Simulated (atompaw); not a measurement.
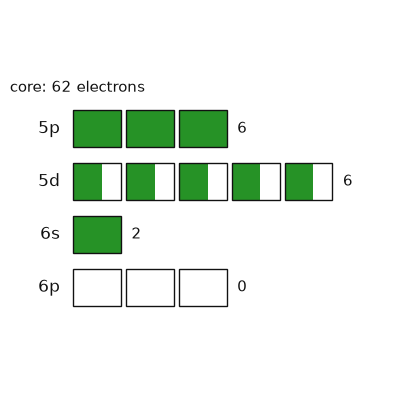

Figure 1. The valence shells of the reference configuration: a box for each of the 2l + 1 orbitals, shaded by the share of the shell that is filled, with the electron count at the right.

# Run report: Os, pseudopotential generation

System: osmium (Os, Z = 76), core [Kr] 4d10 4f14 5s2, reference valence 5p6 5d6 6s2 6p0, valence charge 14.
Method: PAW (atompaw) potential, PBEsol, scalar-relativistic, made with atompaw 4.2.0.5.

**Input file**
```
Os 76
GGA-PBESOL scalarrelativistic loggrid 2001 logderivrange -6 5 276
6 6 5 4 0 0
6 1 0
5 2 6
0 0 0
c
c
c
c
c
v
c
c
c
v
v
c
c
v
c
2
2.35 1.90 2.25 2.22
y
0.9
n
n
y
4.8
n
custom rrkj vanderbiltortho sinc
3 0 troulliermartins
2.35
2.35
2.05
2.35
2.35
1.95
```

The lines that ask for output files, and the closing END, are left off the end of the input.

Hardware: 1 CPU thread, shared host.

Command:
```bash
atompaw < Os.input > Os.log
```

**Log**
```
 Completed calculations for Os (AE)

 Exchange-correlation type: GGA, Perdew-Burke-Ernzerhof modified (PBEsol)

 Radial integration grid is logarithmic
 r0 =   9.0108695E-05 h =   6.8482608E-03   n =      2001 rmax =   8.0000000E+01

 Scalar relativistic calculation

 AEatom converged in  44 iterations
   nz     =  76.00
   delta  =       9.556696839499E-15

 All Electron Orbital energies:
  n  l      occupancy      energy
  1  0      2.0000000E+00 -5.4281767E+03
  2  0      2.0000000E+00 -9.4538574E+02
  3  0      2.0000000E+00 -2.1998958E+02
  4  0      2.0000000E+00 -4.6400900E+01
  5  0      2.0000000E+00 -6.7323862E+00
  6  0      2.0000000E+00 -4.5479187E-01
  2  1      6.0000000E+00 -8.2320988E+02
  3  1      6.0000000E+00 -1.8412417E+02
  4  1      6.0000000E+00 -3.4638049E+01
  5  1      6.0000000E+00 -3.7382649E+00
  6  1      0.0000000E+00 -9.0625230E-02
  3  2      1.0000000E+01 -1.4406535E+02
  4  2      1.0000000E+01 -2.0043023E+01
  5  2      6.0000000E+00 -4.6200339E-01
  4  3      1.4000000E+01 -3.8235310E+00

 Total energy
   Total                    :   -34497.81795579564641

 ---
 Completed calculations for Os (SC)

 Exchange-correlation type: GGA, Perdew-Burke-Ernzerhof modified (PBEsol)

 Radial integration grid is logarithmic
 r0 =   9.0108695E-05 h =   6.8482608E-03   n =      2001 rmax =   8.0000000E+01

 Scalar relativistic calculation

 SCatom converged in   4 iterations
   nz     =  76.00
   delta  =       3.849481577136E-15

 Valence Electron Orbital energies:
  n  l      occupancy      energy
   6  0      2.0000000E+00 -4.5479187E-01
   5  1      6.0000000E+00 -3.7382649E+00
   6  1      0.0000000E+00 -9.0625229E-02
   5  2      6.0000000E+00 -4.6200339E-01

 Total energy
   Total                    :   -34497.81795574942953
   Valence                  :     -773.96944884627908

 PAW parameters:
       lmax =            2
         rc =    2.3516921180862398
        irc =         1486
   rc_shape =    1.9018554669875338
    rc_vloc =    2.2570168131132249
    rc_core =    2.2263130466711449
   Vloc: Norm-conserving Troullier-Martins with l= 3;e=   0.0000E+00
   Projector type: RRKJ pseudization + Vanderbilt ortho.
   Sinc^2 compensation charge shape zeroed at   1.9019E+00

 Number of basis functions     6
 No.   n  nodes  l      Energy         Cp coeff         Occ
  1    6    5    0   -0.4547919E+00  0.1336928E+03  0.2000000E+01
  2  999    6    0    0.9000000E+00  0.1602890E+02  0.0000000E+00
  3    5    3    1   -0.3738265E+01  0.5746533E+01  0.6000000E+01
  4    6    4    1   -0.9062523E-01 -0.3164287E+02  0.0000000E+00
  5    5    2    2   -0.4620034E+00 -0.7609464E-01  0.6000000E+01
  6  999    3    2    0.4800000E+01 -0.6100619E+00  0.0000000E+00

 Eigenvalues of overlap operator (in the basis of projectors):
    1        3.09615184E-01
    2        8.45693092E-01
    3        3.85966355E+00
    4        1.02041661E+01
    5        3.41365947E+02
    6        5.58272203E+04

 Orbital leakage outside PAW augmentation regions
   orb  is_core?  %out_of_sphere
   1 0    T           0.00
   2 0    T           0.00
   3 0    T           0.00
   4 0    T           0.00
   5 0    T           0.16
   6 0    F          69.62
   2 1    T           0.00
   3 1    T           0.00
   4 1    T           0.00
   5 1    F           1.10
   6 1    F          92.76
   3 2    T           0.00
   4 2    T           0.00
   5 2    F          20.86
   4 3    T           0.02

 Summary of PAW energies
   Total valence energy     :   -773.96946216388744
   Smooth energy            :     41.69275320733125
   One center               :   -815.66221537121874
   Smooth kinetic           :     30.15183491595977
   Vloc energy              :     -2.29880012149330
   Smooth exch-corr         :     -9.91132540193436
   One-center xc            :   -656.51394103463315
```

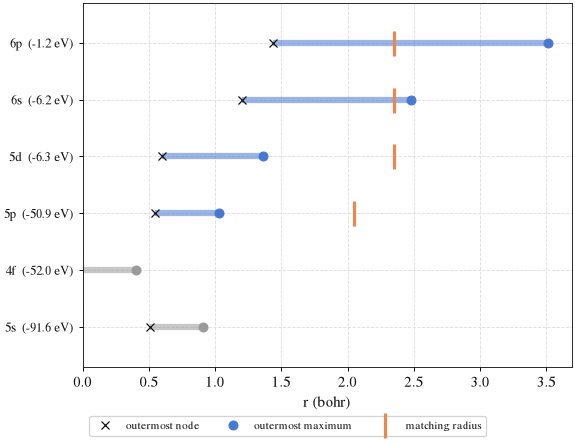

Figure 2. Outer shells of the all-electron reference atom: each bar runs from the outermost node (or the nucleus) to the outermost maximum of u(r); the tick is the radius chosen for the pseudo-wave. Shells without a tick have no pseudo-wave of their own. Levels, nodes and maxima are from ld1.x, scalar-relativistic.

- Radii against the shells: 5p: 2.05 bohr, outside the maximum; 5d: 2.35 bohr, outside the maximum; 6s: 2.35 bohr, between node and maximum; 6p: 2.35 bohr, between node and maximum.

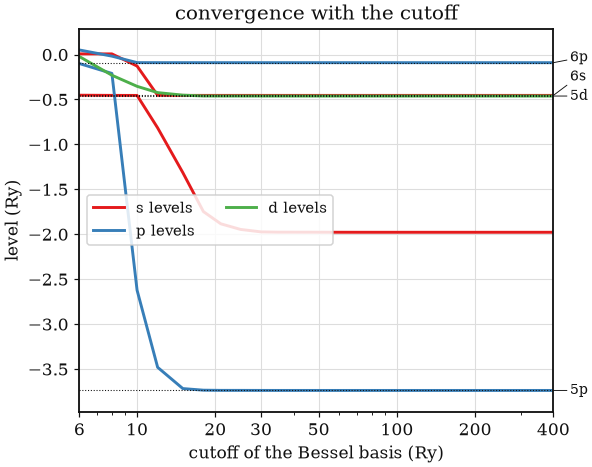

Figure 3. The pseudo-atom Hamiltonian at the reference potential is diagonalised in spherical Bessel functions (20 bohr box) up to the cutoff. Curves: the lowest levels of each channel that holds a bound state. Dotted lines: the all-electron valence levels.

- Ghost states: ghost state below the valence levels: s at -26.9 eV. A ghost is a state of the pseudo-atom that lies below a valence level of its channel, or is bound in a channel without one, and matches no all-electron valence level; bound levels above the valence ones can be real empty states. In Ry: s -1.98.
- All-electron valence levels: 6s: -0.45 Ry; 5p: -3.7 Ry; 6p: -0.09 Ry; 5d: -0.46 Ry.
- Onset of the ghost: the lowest s curve lies clearly below the lowest valence level of its channel from about 12 Ry on and ends at -1.98 Ry.

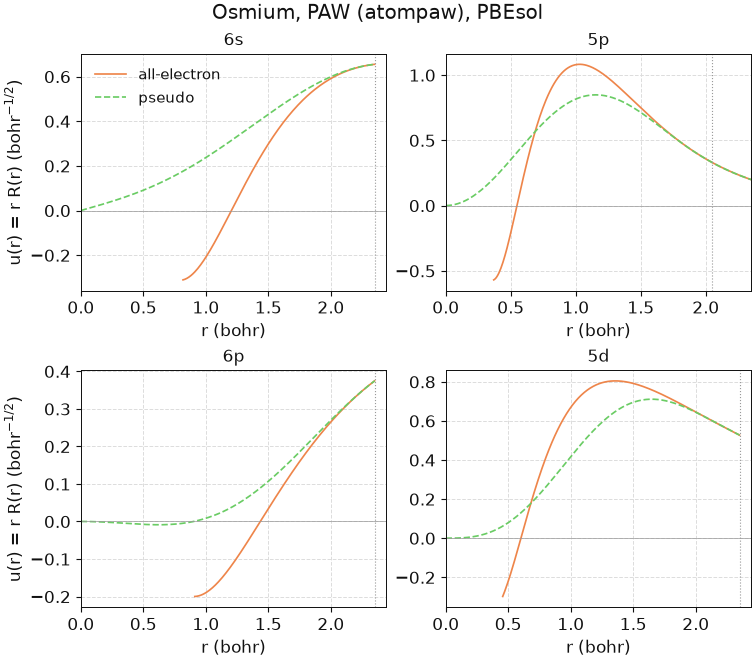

Figure 4. Partial waves u(r) = r R(r), all-electron (solid) and pseudo (dashed). Dotted lines mark the matching radii. The innermost oscillations of some all-electron curves aren't drawn. Pseudo-waves: 6s has no node; 5p has no node; 6p has a shallow node near 0.9 bohr; 5d has no node.

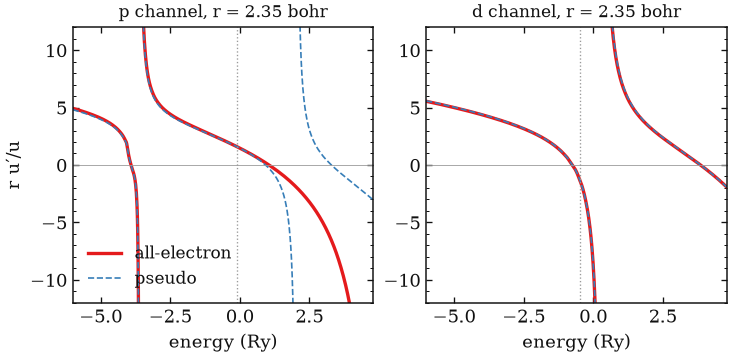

Figure 5. Logarithmic derivatives r u′/u at the test radius against energy, all-electron atom (solid) and pseudo-atom (dashed). Here u = r R(r). The dotted line marks the reference energy of the channel. Not drawn: s: not judged, the stored energies step over a narrow level.

- Poles, where the radial function vanishes at the test radius: p: all-electron at -3.6 Ry, pseudo at -3.6 and 2.0 Ry; d: all-electron at 0.3 Ry, pseudo at 0.3 Ry.
- Zeros of the logarithmic derivative: p: all-electron -3.9 and 1.0 Ry, pseudo -3.9, 0.9 and 3.3 Ry; d: all-electron -0.8 and 3.9 Ry, pseudo -0.8 and 3.9 Ry. The potential isn't sound: its ghost test gives ghost state below the valence levels: s at -26.9 eV.

**Results in brief**

- outcome: generated, with a ghost state
- cutoffs needed: 21 Ry and 35 Ry (the cutoffs, on a coarse ladder, from which the occupation-weighted sum of valence levels, in a spherical-Bessel basis at the reference potential, stays within 10 and 1 mRy of its value at 400 Ry); ghost states and empty shells don't enter this sum
- ghost test: ghost state below the valence levels: s at -26.9 eV (spherical-Bessel basis up to 400 Ry, 20 bohr box)
- lowest eigenvalue of the overlap operator S in a Bessel basis (separate test): 0.46 (s channel)
- overlap eigenvalues printed by atompaw (projector basis): 0.31, 0.846, 3.86, 10.2, 341, 5.58e+04
- share of each valence orbital outside the PAW sphere: 6s 70 %, 5p 1 %, 6p 93 %, 5d 21 %
- range over which the phases arctan(r u′/u) at the test radius agree within 0.05 rad (a looser test near the poles than one of phase shifts): p: up to about 0.6 Ry; d: over the whole range computed; s: not judged, the stored energies step over a narrow level
- valence energy, all-electron and PAW: −773.9694 and −773.9695 Ry
- wall time: 22 s

**Remarks**

The potential has a bound ghost state, so it can't be used as it stands.
